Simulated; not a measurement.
# Atomic motion in the optical modes of SnSe₂

A single layer of SnSe₂ with a hexagonal cell, 3.2 Å from its lowest to its highest nuclei, a = 3.802 Å in the plane. The arrows show how the atoms move in two of the vibrations at the zone centre; half a period later all arrows turn round. Modes computed with PBEsol by linear response (a plane-wave cutoff of 420 eV and 9 × 9 × 1 k-points).

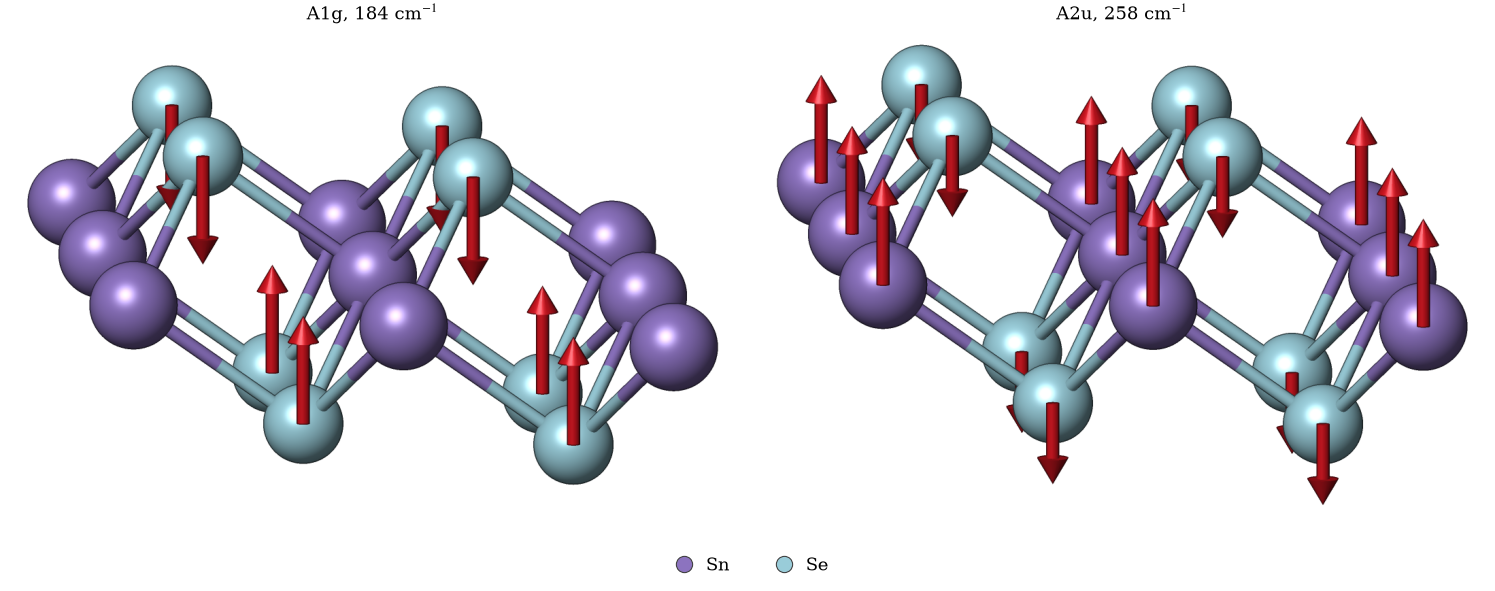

- The A1g mode at 184 cm⁻¹: only Se atoms move. It is seen in Raman scattering.
- The A2u mode at 258 cm⁻¹: Sn has 57 % of the kinetic energy.

Away from the zone centre this structure has imaginary frequencies with PBEsol, so it isn't stable at this level.

Cost of the run (DFPT phonons and Raman tensors, PBEsol, SnSe2, 3 atoms, k-mesh 9×9×1, cutoff 420 eV): 11 min of wall time on 8 threads of Arm Neoverse V2, shared host.
